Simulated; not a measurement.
# ScI₃ monolayer from above and from the side

ScI₃ monolayer; a = 7.146 Å in the plane. This is the relaxed structure, by PBE with D3(BJ) dispersion.

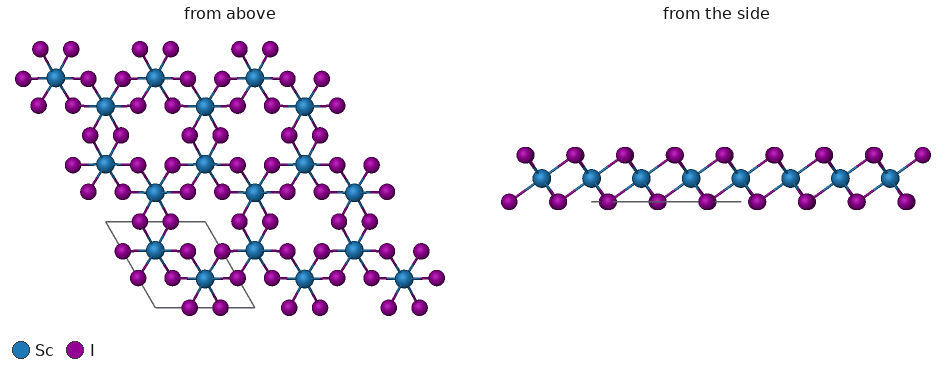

From bottom to top the planes hold I, Sc, I, and the layer measures 3.35 Å from the lowest to the highest nuclei. Around each Sc lie six I, at the corners of an octahedron, 2.88 Å away. Seen from above, the upper and lower neighbours of Sc show at different places, turned by about 60°, which tells the octahedron from a prism.

Run time: 96 s on 4 threads of Intel Xeon Platinum 8375C at 2.90GHz (Ice Lake), shared host (cell relaxation, PBE-D3(BJ), ScI3, 8 atoms, k-mesh 6×6×1, cutoff 420 eV).
